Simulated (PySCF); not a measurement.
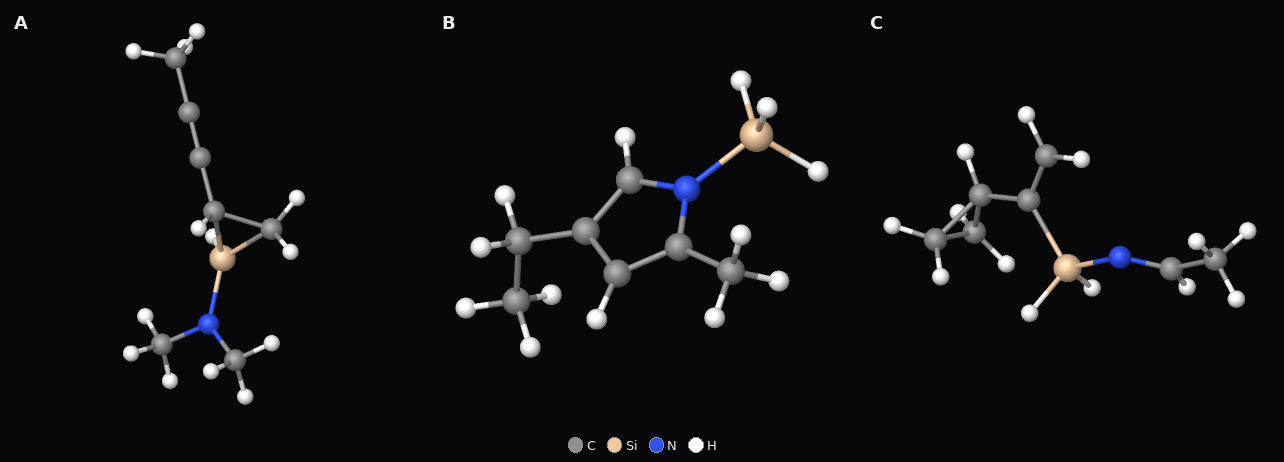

Figure drawn from computed geometries.

Question: Match each picture to its SMILES.
(1) C=C([SiH2]/N=C/C)C1CC1
(2) CC#C[C@@H]1C[Si@H]1N(C)C
(3) CCc1cc(C)n([SiH3])c1

Answer: A is (2), B is (3), C is (1).

Timing: 3 timed runs behind this (inputs of 22 atoms) took 3.5 to 12 min of wall time each, on one thread of Arm Neoverse N1. The hosts were shared with other jobs.
